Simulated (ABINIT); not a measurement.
## A GW run on AlGaP2 (zincblende [001] superlattice) (P-4m2) in ABINIT, with inputs changed

Aim: change inputs of a GW run on AlGaP2 (zincblende [001] superlattice) (P-4m2) and see what moves.

Method: LDA and many-body steps on it, plane waves, in ABINIT 10.8.3.

The structure was built from a prototype and need not be the compound's stable phase.

### 1. The structure

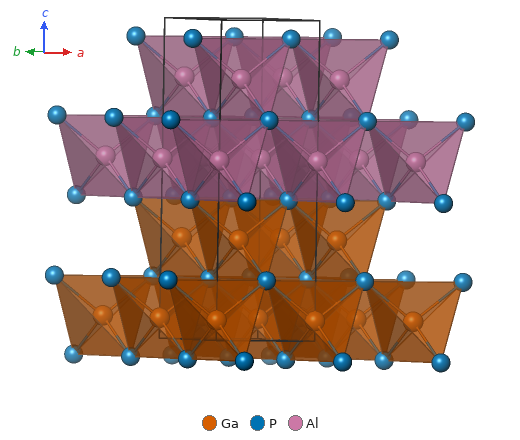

The starting structure, seen slightly off an axis (gallium orange, phosphorus blue, aluminium pink). 2×2×1 cells are drawn. Some periodic images of atoms are drawn too.

The structure was relaxed with LDA. The structure type comes from a generator and need not be one that this composition takes. The runs that relaxed it are not among those shown.

### 2. Screening, 4×4×1 mesh, 132 bands, screening to 108.8 eV

This step: ABINIT 10.8.3; RPA screening on LDA, plane waves, norm-conserving pseudopotentials.

The RPA dielectric matrix is built and inverted for each q.

Input file run.abi:

```
acell 3*1.0 Angstrom
rprim 
  3.830688026616 0.000000000000 0.000000000000
  0.000000000000 3.830688026616 0.000000000000
  0.000000000000 0.000000000000 10.811721954757
ntypat 3
znucl 31 15 13
natom 8
typat 1 2 1 2 3 2 3 2
xred 
  -0.000000000000 0.000000000000 0.063441387724
  0.500000000000 0.000000000000 0.187500000000
  0.500000000000 0.500000000000 0.311558612276
  -0.000000000000 0.500000000000 0.436103697688
  -0.000000000000 0.000000000000 0.561612115220
  0.500000000000 0.000000000000 0.687500000000
  0.500000000000 0.500000000000 0.813387884780
  -0.000000000000 0.500000000000 0.938896302312
pp_dirpath "pseudos"
pseudos "Ga.upf, P.upf, Al.upf"
ecut 45
ngkpt 4 4 1
nshiftk 1
shiftk 0 0 0
kptopt 1
chksymbreak 0
istwfk *1
occopt 1
irdwfk 1
optdriver 3
nband 132
ecuteps 4
inclvkb 2
awtr 1
symchi 1
indata_prefix "in"
outdata_prefix "out"
tmpdata_prefix "tmp"
```

Launch:

```
OMP_NUM_THREADS=1 mpirun -n 4 abinit run.abi > log
```

The program printed:

```text
.Version 10.8.3 of ABINIT. v10.8.2 released Aug 2026.

 Symmetries : space group P-4 m 2 (#115); Bravais tP (primitive tetrag.)
[... echo of the input left out ...]
== DATASET  1 ==================================================================
-   mpi_nproc: 4, omp_nthreads: 1 (-1 if OMP is not activated)

--- !DatasetInfo
iteration_state: {dtset: 1, }
dimensions: {natom: 8, nkpt: 6, mband: 132, nsppol: 1, nspinor: 1, nspden: 1, mpw: 15521, }
cutoff_energies: {ecut:  45.0, pawecutdg:  -1.0, }
electrons: {nelect:   6.80000000E+01, charge:   0.00000000E+00, occopt:   1.00000000E+00, tsmear:   1.00000000E-02, }

 SCREENING: Calculation of the susceptibility and dielectric matrices

 Based on a program developped by R.W. Godby, V. Olevano, G. Onida, and L. Reining.
 Incorporated in ABINIT by V. Olevano, G.-M. Rignanese, and M. Torrent.
.Using double precision arithmetic ; gwpc =  8

[... cell and pseudopotentials left out ...]
--------------------------------------------------------------------------------

 ==== K-mesh for the wavefunctions ====
 Number of points in the irreducible wedge :     6
[... list of points left out ...]
 Together with  8 symmetry operations and time-reversal symmetry
 yields    16 points in the full Brillouin Zone.

 ==== Q-mesh for the screening function ====
 Number of points in the irreducible wedge :     6
[... list of points left out ...]
 Together with  8 symmetry operations and time-reversal symmetry
 yields    16 points in the full Brillouin Zone.

 setmesh: FFT mesh size selected  =    30x   30x   80
          total number of points  =        72000

 vcoul_init : cutoff-mode = AUXILIARY_FUNCTION
 q-points for optical limit:   1
     1)      0.000010    0.000020    0.000030

- screening: taking advantage of time-reversal symmetry
- Maximum band index for partially occupied states nbvw = 34
- Remaining bands to be divided among processors   nbcw = 98
- Number of bands treated by each node ~24

 Number of electrons calculated from density =   68.0000; Expected =   68.0000
 average of density, n =  0.063513
 r_s =    1.5548
 omega_plasma =   24.3101 [eV]

 calculating chi0 at frequencies [eV] :
  1    0.000000E+00    0.000000E+00
  2    0.000000E+00    2.431014E+01

--------------------------------------------------------------------------------
  q-point number  1        q = ( 0.000000, 0.000000, 0.000000) [r.l.u.]
--------------------------------------------------------------------------------
[... chi0 elements left out ...]
 For q-point:  0.000010 0.000020 0.000030
  dielectric constant =  11.7420
  dielectric constant without local fields =  13.1452

  Average fulfillment of the sum rule on Im[epsilon] for q-point    1 :     40.26  [%]
[... wings left out ...]
  q-point number  2        q = ( 0.250000, 0.000000, 0.000000) [r.l.u.]
--------------------------------------------------------------------------------
[... chi0 elements left out ...]
  Average fulfillment of the sum rule on Im[epsilon] for q-point    2 :     42.00  [%]

 [... 4 further q-points ...]
```

Run time: 2.8 min. Hardware: 4 MPI ranks of Intel Xeon Platinum 8488C (Sapphire Rapids), shared host; peak memory 2.8 GiB; 11 min of CPU time.

This step gave:

```yaml
eps_infinity_with_local_fields_on_this_mesh_along_the_program_s_q_direction: 11.74
the_same_without_local_fields: 13.15
plasma_frequency: 24.31 eV
plane_waves_in_the_screening_matrix: 423
```

Local fields lower ε∞ by 11 %. On a Γ-centred mesh this coarse the value itself is usually too large, while a short band sum pulls it down.

### 3. Base

The self-energy is evaluated for the states that the input lists, and the levels follow from it, in one-shot runs by the linearised quasiparticle equation.

This step: G0W0 on LDA, plane waves, norm-conserving pseudopotentials.

Edit run.abi of step 2 so:

```diff
@@ -29,8 +29,17 @@
 irdwfk 1
-optdriver 3
+optdriver 4
 nband 132
+gwcalctyp 0
+ecutsigx 45
+symsigma 1
+nkptgw 2
+kptgw 
+  0.0000000000 0.0000000000 0.0000000000
+  0.5000000000 0.5000000000 0.0000000000
+bdgw 
+  33 36
+  33 36
 ecuteps 4
-inclvkb 2
-awtr 1
-symchi 1
+irdscr 1
+ppmodel 1
 indata_prefix "in"
```

The program printed:

```text
.Version 10.8.3 of ABINIT. v10.8.2 released Aug 2026.

 Symmetries : space group P-4 m 2 (#115); Bravais tP (primitive tetrag.)
[... echo of the input left out ...]
== DATASET  1 ==================================================================
-   mpi_nproc: 4, omp_nthreads: 1 (-1 if OMP is not activated)

--- !DatasetInfo
iteration_state: {dtset: 1, }
dimensions: {natom: 8, nkpt: 6, mband: 132, nsppol: 1, nspinor: 1, nspden: 1, mpw: 15521, }
cutoff_energies: {ecut:  45.0, pawecutdg:  -1.0, }
electrons: {nelect:   6.80000000E+01, charge:   0.00000000E+00, occopt:   1.00000000E+00, tsmear:   1.00000000E-02, }

 SIGMA: Calculation of the GW corrections

 Based on a program developped by R.W. Godby, V. Olevano, G. Onida, and L. Reining.
 Incorporated in ABINIT by V. Olevano, G.-M. Rignanese, and M. Torrent.
.Using double precision arithmetic ; gwpc =  8

[... cell and pseudopotentials left out ...]
--------------------------------------------------------------------------------

 ==== K-mesh for the wavefunctions ====
 Number of points in the irreducible wedge :     6
[... list of points left out ...]
 Together with  8 symmetry operations and time-reversal symmetry
 yields    16 points in the full Brillouin Zone.

 ==== Q-mesh for screening function ====
 Number of points in the irreducible wedge :     6
[... list of points left out ...]
 Together with  8 symmetry operations and time-reversal symmetry
 yields    16 points in the full Brillouin Zone.

 vcoul_init : cutoff-mode = AUXILIARY_FUNCTION
 q-points for optical limit:   1
     1)      0.000010    0.000020    0.000030
 setmesh: FFT mesh size selected  =    48x   48x  128
          total number of points  =       294912

 Number of electrons calculated from density =   68.0000; Expected =   68.0000
 average of density, n =  0.063513
 r_s =    1.5548
 omega_plasma =   24.3101 [eV]

 === KS Band Gaps ===
  >>>> For spin  1
   Minimum direct gap =   1.3873 [eV], located at k-point      :   0.0000  0.0000  0.0000
   Fundamental gap    =   1.3699 [eV], Top of valence bands at :   0.0000  0.0000  0.0000
                                       Bottom of conduction at :   0.5000  0.5000  0.0000
 SIGMA fundamental parameters:
 PLASMON POLE MODEL  1
 number of plane-waves for SigmaX                15521
 number of plane-waves for SigmaC and W            423
 number of plane-waves for wavefunctions         15521
 number of bands                                   132
 number of independent spin polarizations            1
 number of spinorial components                      1
 number of k-points in IBZ                           6
 number of q-points in IBZ                           6
 number of symmetry operations                       8
 number of k-points in BZ                           16
 number of q-points in BZ                           16
 number of frequencies for dSigma/dE                 9
 frequency step for dSigma/dE [eV]                0.25
 number of omega for Sigma on real axis              0
 max omega for Sigma on real axis  [eV]           0.00
 zcut for avoiding poles [eV]                     0.10

 EPSILON^-1 parameters (SCR file):
 dimension of the eps^-1 matrix on file            423
 dimension of the eps^-1 matrix used               423
 number of plane-waves for wavefunctions         15521
 number of bands                                   132
 number of q-points in IBZ                           6
 number of frequencies                               2
 number of real frequencies                          1
 number of imag frequencies                          1

 matrix elements of self-energy operator (all in [eV])

 Perturbative Calculation

--- !SelfEnergy_ee
iteration_state: {dtset: 1, }
kpoint     : [   0.000,    0.000,    0.000, ]
spin       : 1
KS_gap     :    1.387
QP_gap     :    2.093
Delta_QP_KS:    0.706
data: !SigmaeeData |
     Band     E0 <VxcDFT>   SigX SigC(E0)      Z dSigC/dE  Sig(E)    E-E0       E
       33   4.829 -12.652 -14.729   1.795   0.777  -0.288 -12.871  -0.220   4.609
       34   4.829 -12.652 -14.729   1.795   0.777  -0.288 -12.871  -0.220   4.609
       35   6.216  -9.224  -5.205  -3.413   0.801  -0.248  -8.738   0.486   6.702
       36   6.706 -10.703  -6.440  -3.353   0.798  -0.254  -9.978   0.725   7.431

--- !SelfEnergy_ee
iteration_state: {dtset: 1, }
kpoint     : [   0.500,    0.500,    0.000, ]
spin       : 1
KS_gap     :    3.850
QP_gap     :    4.674
Delta_QP_KS:    0.824
data: !SigmaeeData |
     Band     E0 <VxcDFT>   SigX SigC(E0)      Z dSigC/dE  Sig(E)    E-E0       E
       33   2.349 -11.437 -14.336   2.464   0.767  -0.303 -11.770  -0.334   2.015
       34   2.349 -11.437 -14.336   2.464   0.767  -0.303 -11.770  -0.334   2.015
       35   6.199  -9.232  -5.271  -3.350   0.802  -0.247  -8.742   0.490   6.689
       36   6.246  -9.319  -5.351  -3.358   0.802  -0.247  -8.830   0.489   6.735

== END DATASET(S) ==============================================================
================================================================================

 -outvars: echo values of variables after computation  --------
           etotal      0.0000000000E+00
            nband         132
             nkpt           6
          spgroup         115
 [... the other variables as echoed above ...]

 Calculation completed.
```

The job ended after 19 s (4 MPI ranks; peak memory 1.8 GiB; 76 s of CPU time).

This step gave:

```yaml
g0w0_gap_on_the_points_computed: 2.08 eV
starting_gap_on_the_mesh: 1.370 eV
k_of_the_valence_top: 0, 0, 0
k_of_the_conduction_bottom: 0.5, 0.5, 0
z_at_the_valence_top: 0.777
z_at_the_conduction_bottom: 0.802
least_direct_g0w0_gap_on_the_computed_points: 2.093 eV
```

The gap on the mesh goes from 1.37 eV to 2.08 eV, a correction of +0.71 eV.

### 4. Exchange cutoff

Edit run.abi of step 3 so:

```diff
@@ -32,3 +32,3 @@
 gwcalctyp 0
-ecutsigx 45
+ecutsigx 13.5
 symsigma 1
```

The program printed:

```text
.Version 10.8.3 of ABINIT. v10.8.2 released Aug 2026.

 Symmetries : space group P-4 m 2 (#115); Bravais tP (primitive tetrag.)
[... echo of the input left out ...]
== DATASET  1 ==================================================================
-   mpi_nproc: 4, omp_nthreads: 1 (-1 if OMP is not activated)

--- !DatasetInfo
iteration_state: {dtset: 1, }
dimensions: {natom: 8, nkpt: 6, mband: 132, nsppol: 1, nspinor: 1, nspden: 1, mpw: 15521, }
cutoff_energies: {ecut:  45.0, pawecutdg:  -1.0, }
electrons: {nelect:   6.80000000E+01, charge:   0.00000000E+00, occopt:   1.00000000E+00, tsmear:   1.00000000E-02, }

 SIGMA: Calculation of the GW corrections

 Based on a program developped by R.W. Godby, V. Olevano, G. Onida, and L. Reining.
 Incorporated in ABINIT by V. Olevano, G.-M. Rignanese, and M. Torrent.
.Using double precision arithmetic ; gwpc =  8

[... cell and pseudopotentials left out ...]
--------------------------------------------------------------------------------

 ==== K-mesh for the wavefunctions ====
 Number of points in the irreducible wedge :     6
[... list of points left out ...]
 Together with  8 symmetry operations and time-reversal symmetry
 yields    16 points in the full Brillouin Zone.

 ==== Q-mesh for screening function ====
 Number of points in the irreducible wedge :     6
[... list of points left out ...]
 Together with  8 symmetry operations and time-reversal symmetry
 yields    16 points in the full Brillouin Zone.

 vcoul_init : cutoff-mode = AUXILIARY_FUNCTION
 q-points for optical limit:   1
     1)      0.000010    0.000020    0.000030
 setmesh: FFT mesh size selected  =    36x   36x   96
          total number of points  =       124416

 Number of electrons calculated from density =   68.0000; Expected =   68.0000
[...]
number of omega for Sigma on real axis              0
 max omega for Sigma on real axis  [eV]           0.00
 zcut for avoiding poles [eV]                     0.10

 EPSILON^-1 parameters (SCR file):
 dimension of the eps^-1 matrix on file            423
 dimension of the eps^-1 matrix used               423
 number of plane-waves for wavefunctions         15521
 number of bands                                   132
 number of q-points in IBZ                           6
 number of frequencies                               2
 number of real frequencies                          1
 number of imag frequencies                          1

 matrix elements of self-energy operator (all in [eV])

 Perturbative Calculation

--- !SelfEnergy_ee
iteration_state: {dtset: 1, }
kpoint     : [   0.000,    0.000,    0.000, ]
spin       : 1
KS_gap     :    1.387
QP_gap     :    2.051
Delta_QP_KS:    0.664
data: !SigmaeeData |
     Band     E0 <VxcDFT>   SigX SigC(E0)      Z dSigC/dE  Sig(E)    E-E0       E
       33   4.829 -12.652 -14.553   1.795   0.777  -0.288 -12.734  -0.082   4.746
       34   4.829 -12.652 -14.553   1.795   0.777  -0.288 -12.734  -0.082   4.746
       35   6.216  -9.224  -5.086  -3.413   0.801  -0.248  -8.642   0.581   6.798
[...]
--- !SelfEnergy_ee
iteration_state: {dtset: 1, }
kpoint     : [   0.500,    0.500,    0.000, ]
spin       : 1
KS_gap     :    3.850
QP_gap     :    4.702
Delta_QP_KS:    0.852
data: !SigmaeeData |
     Band     E0 <VxcDFT>   SigX SigC(E0)      Z dSigC/dE  Sig(E)    E-E0       E
[...]
35   6.199  -9.232  -5.157  -3.350   0.802  -0.247  -8.650   0.582   6.781
       36   6.246  -9.319  -5.214  -3.358   0.802  -0.247  -8.720   0.599   6.845

== END DATASET(S) ==============================================================
================================================================================

 -outvars: echo values of variables after computation  --------
           etotal      0.0000000000E+00
            nband         132
             nkpt           6
          spgroup         115
 [... the other variables as echoed above ...]

 Calculation completed.
```

Wall time 19 s (4 MPI ranks); peak memory 1.8 GiB.

Numbers from this step:

* G0W0 gap on the points computed: 2.035 eV
* starting gap on the mesh: 1.370 eV
* k of the valence top: 0, 0, 0
* k of the conduction bottom: 0.5, 0.5, 0
* Z at the valence top: 0.777
* Z at the conduction bottom: 0.802
* least direct G0W0 gap on the computed points: 2.052 eV

### 5. Scissors in G

Edit run.abi of step 4 so:

```diff
@@ -32,3 +32,3 @@
 gwcalctyp 0
-ecutsigx 13.5
+ecutsigx 45
 symsigma 1
@@ -44,2 +44,3 @@
 ppmodel 1
+mbpt_sciss 0.5 eV
 indata_prefix "in"
```

The program printed:

```text
.Version 10.8.3 of ABINIT. v10.8.2 released Aug 2026.

 Symmetries : space group P-4 m 2 (#115); Bravais tP (primitive tetrag.)
[... echo of the input left out ...]
== DATASET  1 ==================================================================
-   mpi_nproc: 4, omp_nthreads: 1 (-1 if OMP is not activated)

--- !DatasetInfo
iteration_state: {dtset: 1, }
dimensions: {natom: 8, nkpt: 6, mband: 132, nsppol: 1, nspinor: 1, nspden: 1, mpw: 15521, }
cutoff_energies: {ecut:  45.0, pawecutdg:  -1.0, }
electrons: {nelect:   6.80000000E+01, charge:   0.00000000E+00, occopt:   1.00000000E+00, tsmear:   1.00000000E-02, }

 SIGMA: Calculation of the GW corrections

 Based on a program developped by R.W. Godby, V. Olevano, G. Onida, and L. Reining.
 Incorporated in ABINIT by V. Olevano, G.-M. Rignanese, and M. Torrent.
.Using double precision arithmetic ; gwpc =  8

[... cell and pseudopotentials left out ...]
--------------------------------------------------------------------------------

 ==== K-mesh for the wavefunctions ====
 Number of points in the irreducible wedge :     6
[... list of points left out ...]
 Together with  8 symmetry operations and time-reversal symmetry
 yields    16 points in the full Brillouin Zone.

 ==== Q-mesh for screening function ====
 Number of points in the irreducible wedge :     6
[... list of points left out ...]
 Together with  8 symmetry operations and time-reversal symmetry
 yields    16 points in the full Brillouin Zone.

 vcoul_init : cutoff-mode = AUXILIARY_FUNCTION
 q-points for optical limit:   1
     1)      0.000010    0.000020    0.000030
 setmesh: FFT mesh size selected  =    48x   48x  128
          total number of points  =       294912

 Number of electrons calculated from density =   68.0000; Expected =   68.0000
[...]
max omega for Sigma on real axis  [eV]           0.00
 zcut for avoiding poles [eV]                     0.10
 scissor energy [eV]                              0.50

 EPSILON^-1 parameters (SCR file):
 dimension of the eps^-1 matrix on file            423
 dimension of the eps^-1 matrix used               423
 number of plane-waves for wavefunctions         15521
 number of bands                                   132
 number of q-points in IBZ                           6
 number of frequencies                               2
 number of real frequencies                          1
 number of imag frequencies                          1

 matrix elements of self-energy operator (all in [eV])

 Perturbative Calculation

--- !SelfEnergy_ee
iteration_state: {dtset: 1, }
kpoint     : [   0.000,    0.000,    0.000, ]
spin       : 1
KS_gap     :    1.387
QP_gap     :    2.146
Delta_QP_KS:    0.759
data: !SigmaeeData |
     Band     E0 <VxcDFT>   SigX SigC(E0)      Z dSigC/dE  Sig(E)    E-E0       E
       33   4.829 -12.652 -14.729   1.834   0.778  -0.285 -12.841  -0.190   4.639
       34   4.829 -12.652 -14.729   1.834   0.778  -0.285 -12.841  -0.190   4.639
       35   6.216  -9.224  -5.205  -3.433   0.802  -0.247  -8.655   0.569   6.785
[...]
--- !SelfEnergy_ee
iteration_state: {dtset: 1, }
kpoint     : [   0.500,    0.500,    0.000, ]
spin       : 1
KS_gap     :    3.850
QP_gap     :    4.732
Delta_QP_KS:    0.882
data: !SigmaeeData |
     Band     E0 <VxcDFT>   SigX SigC(E0)      Z dSigC/dE  Sig(E)    E-E0       E
[...]
35   6.199  -9.232  -5.271  -3.370   0.803  -0.246  -8.660   0.573   6.772
       36   6.246  -9.319  -5.351  -3.378   0.803  -0.246  -8.747   0.572   6.818

== END DATASET(S) ==============================================================
================================================================================

 -outvars: echo values of variables after computation  --------
           etotal      0.0000000000E+00
            nband         132
             nkpt           6
          spgroup         115
 [... the other variables as echoed above ...]

 Calculation completed.
```

Elapsed: 20 s, on 4 MPI ranks; peak memory 1.8 GiB; 79 s of CPU time.

This step gave:

* G0W0 gap on the points computed: 2.133 eV
* starting gap on the mesh: 1.370 eV
* k of the valence top: 0, 0, 0
* k of the conduction bottom: 0.5, 0.5, 0
* Z at the valence top: 0.778
* Z at the conduction bottom: 0.803
* least direct G0W0 gap on the computed points: 2.146 eV

[end of part 1 of 2]

[Paths, hosts, dates, memory and timing lines, banners, echoed tables and standing remarks are left out of the program output.]

[Logs are printed without paths, hosts, clocks, repeated set-up lines and the standing remarks that a program may print on its own settings, such as how far it seeks lower states.]

[Runs of the session that timed out or met a known fault of the program may be left out.]

[Hosts, paths, dates, database ids (printed as entryN), source tags and the programs' standing remarks are cut or masked in the printed files.]

[G0W0 gaps are taken among the corrected bands and points alone; a level outside them can change the order at an edge.]

[Where the unnamed code stands beside ABINIT at settings called matched, ABINIT's density can come from a denser mesh and the files from another edition; pairs whose starting gaps differed by over 0.03 eV were left out, so agreement reads better than it is.]
